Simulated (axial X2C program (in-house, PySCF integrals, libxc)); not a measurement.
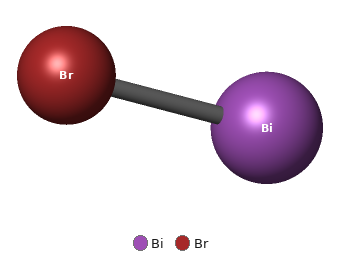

Fig. 1: The molecule at the reference distance of 2.500 Å.

# BiBr⁺: relativistic diatomic calculation

System: BiBr⁺, single determinant with Ω = 1/2.
Method: PBE0, two-component X2C with atomic mean-field Coulomb and Gaunt terms, Bi dyall-cv3z, Br dyall-cv3z (cores contracted) (axial X2C program (in-house, PySCF integrals, libxc)).

**Input file**
```
{"zs": [83, 35], "q": 1, "bas": ["dyall-cv3z", "dyall-cv3z"], "levels": ["PBE0", "HF", "PBE50"], "cc": true, "r0": 2.65, "thr": -1.0, "nmax": 90, "npts": 10, "nst": 2, "ntry": 6}
```

The line is the task of a batch: nuclear charges, charge, bases, the levels to run, a first guess of the distance and further settings. This report covers PBE0 with spin-orbit coupling. The log is that of the reference distance 2.5 Å, started from orbitals converged before.

Hardware: 1 thread of Arm Neoverse V2, 24 GiB of memory available, shared host.

Launched within a batch (the task file carries these settings):
```bash
python <driver script> task.json out
```

**The program's output**
```
two-component X2C + atomic mean field  PBE0
basis functions 257  fitting functions 1434  grid points 5802
iter        total energy     max residual
   1     -24147.874323230     1.63e-05
   2     -24147.874323231     2.21e-06
converged
one-electron -34243.09250992  Coulomb 9998.43816605  exact exchange -122.10626591  xc functional -373.93512252  nuclear repulsion 614.90391909  atomic mean-field constant -22.08251002
```

**The points of the curve**

| R (Å) | E (hartree) | dipole (D; origin at the first atom, positive when the second is positive) | highest filled (eV) | lowest empty (eV) |
| --- | --- | --- | --- | --- |
| 2.350 | −24147.868241 | 1.39 | −12.46 | −9.96 |
| 2.425 | −24147.873172 | 1.16 | −12.57 | −10.09 |
| 2.500 | −24147.874323 | 0.94 | −12.67 | −10.20 |
| 2.587 | −24147.872223 | 0.72 | −12.76 | −10.33 |
| 2.675 | −24147.867606 | 0.53 | −12.84 | −10.45 |

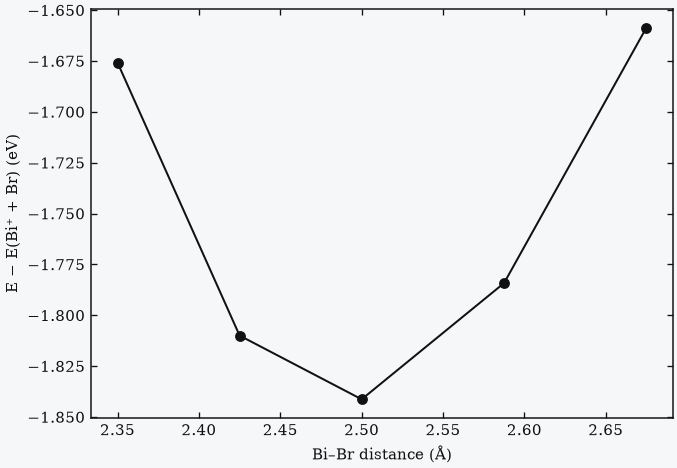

Fig. 2: Energy at 5 bond lengths, for one set of occupations held fixed; the line joins the points. A polynomial of degree 3 through 5 points gives rₑ = 2.490 Å, ωₑ = 256.5 cm⁻¹ and Bₑ = 0.04747 cm⁻¹. The minimum lies 1.84 eV below Bi⁺ + Br, each computed as one determinant at the same level.

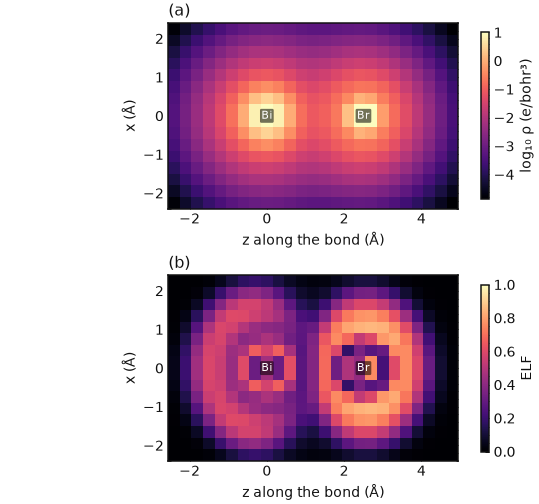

Fig. 3: (a) electron density on a logarithmic scale; (b) electron localisation function, in a plane that holds the axis, at 2.50 Å, on points 0.3 Å apart (one half computed, the other mirrored); the structure near the nuclei is finer than these points.

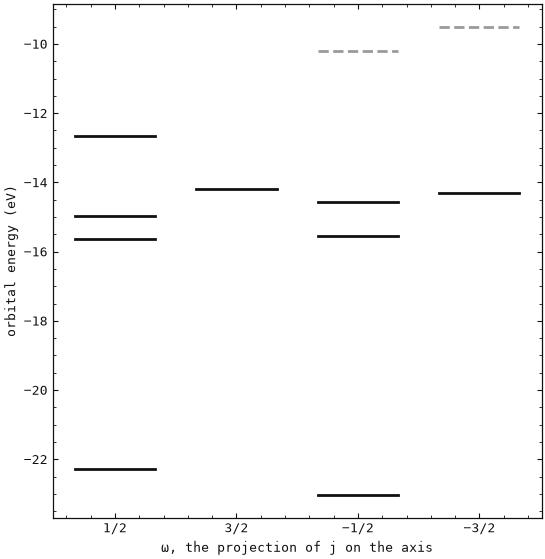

Fig. 4: Orbital energies near the frontier at 2.50 Å, filled (solid) and empty (dashed). The highest filled spinor (1/2; 65 % Bi p, 31 % Br p) lies at −12.67 eV, the lowest empty one (−1/2; 74 % Bi p, 22 % Br p) at −10.20 eV.

**Results in brief**

- outcome: converged
- bond length rₑ: 2.490 Å
- ωₑ: 256.5 cm⁻¹
- energy at the minimum: −24147.87435 hartree
- depth below the fragments: 1.84 eV
- wall time: 11 s
- peak memory: 0.83 GiB

**Notes**

Caveats: 5 of the 10 points asked for were kept.
